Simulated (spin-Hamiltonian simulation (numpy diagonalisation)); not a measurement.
# Ti³⁺ at 1.1, 3.5 and 9.3 GHz

Powder spectra of Ti³⁺, simulated with one spin Hamiltonian at three microwave frequencies and drawn against g in place of the field. Parameters: spin S = 1/2; g = 1.9605, 1.9827 and 1.9206 along x, y and z; A⊥(⁴⁷Ti) = 26.5 MHz and A∥(⁴⁷Ti) = 59.2 MHz for the 7.4 % of Ti atoms that are ⁴⁷Ti. The lines are 0.8 mT wide (peak to peak).

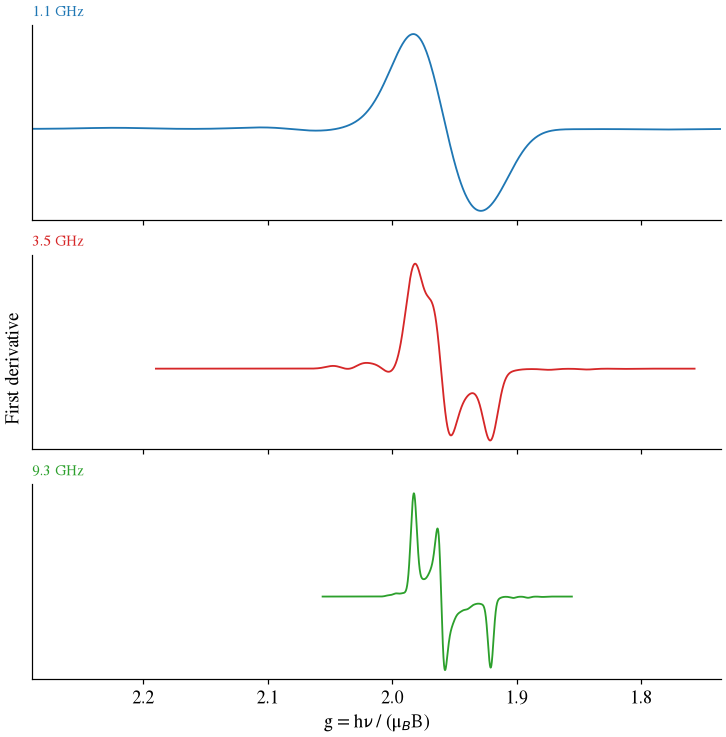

On this scale the two ends of the g tensor, 1.9827 and 1.9206, stay in place. In field they move apart in proportion to the frequency: 1.28 mT at 1.1 GHz and 10.8 mT at 9.3 GHz. Only 7.4 % of Ti atoms are ⁴⁷Ti, so the hyperfine coupling hardly shows.
